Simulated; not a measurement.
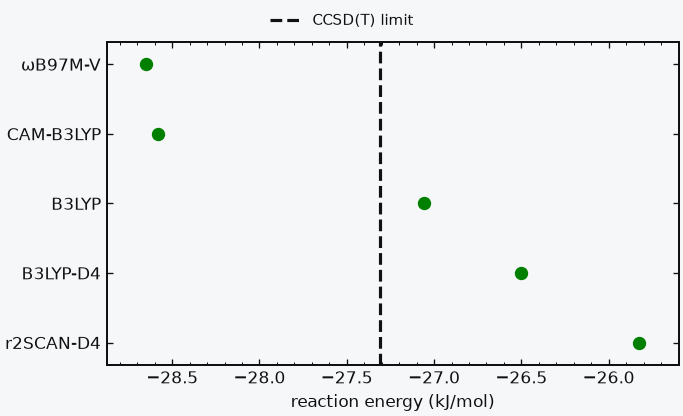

Electronic reaction energy of SnH₂O₂BrF ([OH][Sn]([OH])([F])[Br]) + InHOCl₂ ([OH][In]([Cl])[Cl]) → SnH₃O₃F ([OH][Sn]([OH])([OH])[F]) + InBrCl₂ ([Cl][In]([Cl])[Br]) (SMILES in brackets) at several levels (functionals in def2-TZVPP unless a basis is named), isolated molecules at PBE0-D4 triple-zeta geometries, minima by their frequencies, no zero-point or thermal terms. The line is frozen-core CCSD(T) at the basis limit (MP2 extrapolated from triple and quadruple zeta, plus CCSD(T) less MP2 in a smaller set). No dispersion term is added to CAM-B3LYP and B3LYP. Core potentials past Kr.

Q: What do zero-point energy and temperature add?

A: Zero-point change −0.2 kJ/mol; at 298.15 K and 1 bar the CCSD(T) limit plus thermal terms gives an enthalpy of reaction of −27.1 and a free energy of −26.8 kJ/mol (harmonic PBE0-D4 modes, ideal gas).

Q: Give the values.

A:
| level | kJ/mol | less CCSD(T) limit |
| --- | --- | --- |
| ωB97M-V | −28.6 | −1.3 |
| CAM-B3LYP | −28.6 | −1.3 |
| B3LYP | −27.1 | 0.3 |
| B3LYP-D4 | −26.5 | 0.8 |
| r2SCAN-D4 | −25.8 | 1.5 |
| CCSD(T) limit | −27.3 | 0.0 |

Caveats: no scalar relativity up to krypton; outer-core shells are correlated without core-valence functions, which makes the correlated values less sure; spin-orbit coupling is left out, and with In and Sn it can shift these values.
